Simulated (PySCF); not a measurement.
# C4H8O (SMILES C=COCC): what the fields show

Input

```
{"job": {"xc": "PBE0", "basis": "pcSseg-1", "solvent": "chloroform", "kind": "nmr", "pop": true}, "charge": 0, "multiplicity": 1}
C     -1.723935    -1.520744     0.330361
C     -1.324482    -0.783117    -0.712834
O     -0.290664     0.067090    -0.783755
C      0.500713     0.237444     0.368961
C      1.584463     1.239194     0.059361
H     -1.224368    -1.513805     1.300060
H     -2.594639    -2.166572     0.214140
H     -1.852882    -0.817261    -1.670832
H      0.931462    -0.736334     0.670961
H     -0.134911     0.581939     1.206980
H      2.228261     1.392605     0.937589
H      1.148504     2.207843    -0.226092
H      2.211107     0.888033    -0.773669
```

Launched as:

```sh
OMP_NUM_THREADS=1 python ens_run.py task.json out
```

Geometry: PBE0-D3(BJ)/def2-SVP.

The calculation used PySCF, PBE0/pcSseg-1, SCF density, in a chloroform solvent model, non-relativistic.

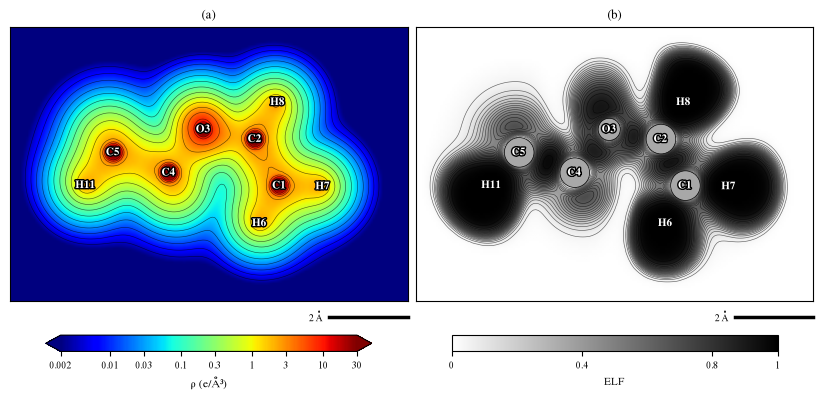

Figure 1. (a) electron density; (b) ELF on the plane of atoms H6, C1 and H7. Grey discs cover the atomic cores in the ELF map.

### Describe what can be read from this map.

The section cuts through C, O and H sites. C–C (1.34 Å): the density is about 2.3 e/Å³ at the midpoint; the ELF peaks at about 0.95 between the atoms: a short, multiple covalent bond. C–O (1.34 Å): ρ is about 2.4 e/Å³ halfway; the ELF peaks at about 0.90 between the atoms (a polar covalent bond). C–H (1.09 Å): ρ at the midpoint is about 2 e/Å³; the ELF climbs to about 1 towards the hydrogen, as it does in any bond to H: a covalent bond by its length. C–O (1.41 Å): the density is about 2.1 e/Å³ at the midpoint, with its minimum of 1.7 e/Å³ about 0.5 Å from C; the ELF peaks at about 0.90 between the atoms; a polar covalent bond. C–C (1.51 Å): ρ at the midpoint is about 1.7 e/Å³; the ELF peaks at about 0.95 between the atoms: a shared electron pair. The ELF also peaks beside O3, away from the bonds: lone-pair regions.

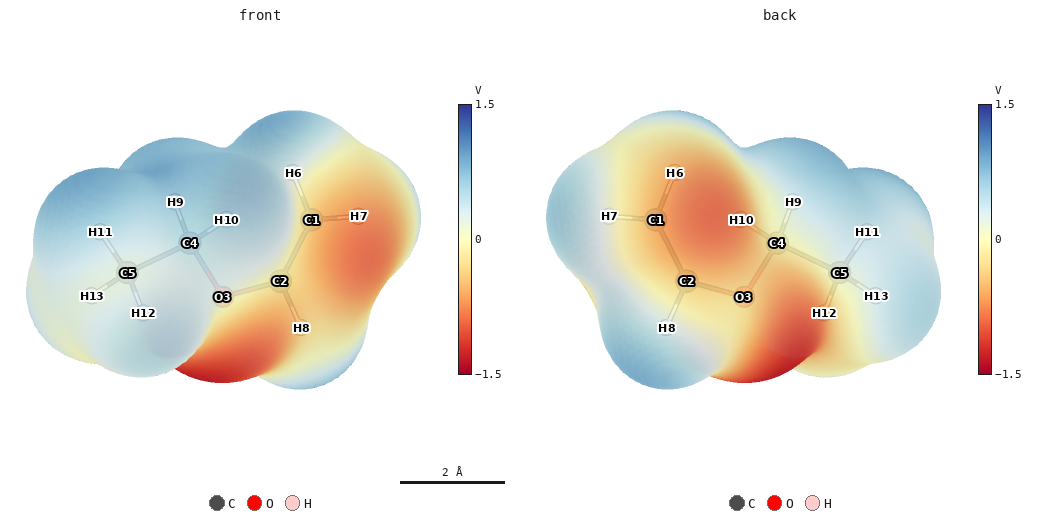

Figure 2. The molecular electrostatic potential painted on the density surface at 0.002 e/bohr³, seen from the front and from behind; red is negative and blue positive.

### Which sites attract a positive test charge, and which a negative one?

A positive charge is drawn to the negative regions and a negative charge to the positive ones. The most negative region (about −1.3 V) lies over O3, the most positive (about +0.9 V) over C4, H6, H8 and H11. O3 is a likely acceptor of a hydrogen bond.

### What dipole moment does the calculation give?

Its dipole moment is 1.21 D.

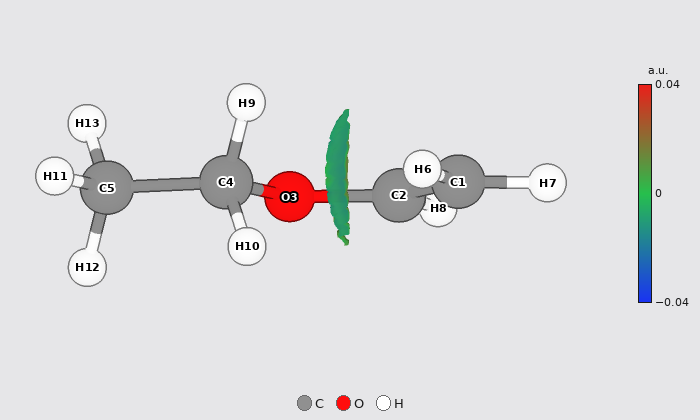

Figure 3. Non-covalent interaction (NCI) plot: the surface where the reduced density gradient is 0.6, for densities under 0.05 a.u., coloured by sign(λ₂)ρ; seen from one side.

### Identify the weak interactions.

Between C4 and H10 on one side and C1 and H6 on the other: a weak contact, attractive (blue-green) on one side and crowded (olive to red) on the other.

The PBE0/pcSseg-1 NMR shielding run behind this (13 atoms in its input) needed 22 s of wall time on one thread of Intel Xeon Platinum 8175M, with a peak memory of 0.7 GiB. The host was shared, so the time is rough.
